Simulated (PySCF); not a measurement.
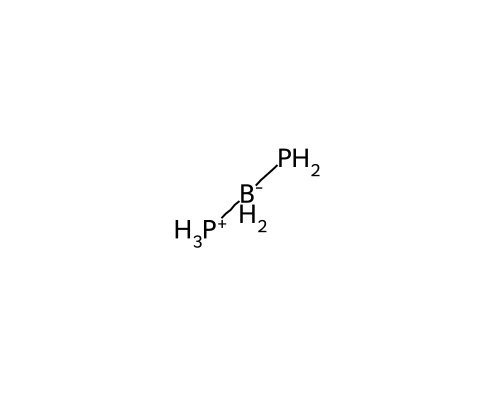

Simulated data, not a measurement (program: PySCF).

Skeletal drawing of a molecule.

> Give its SMILES.

P[BH2-][PH3+]

> What is the molecular formula?

BH7P2.

> An optimisation with PBE0-D3(BJ)/def2-SVP gave a structure of which point group?

C1.

Run time: the PBE0-D3(BJ)/def2-SVP geometry optimisation behind this (10 atoms in its input) took 16 s (wall time) on one thread of Arm Neoverse V1, with a peak memory of 0.37 GiB. The host was shared with other jobs.
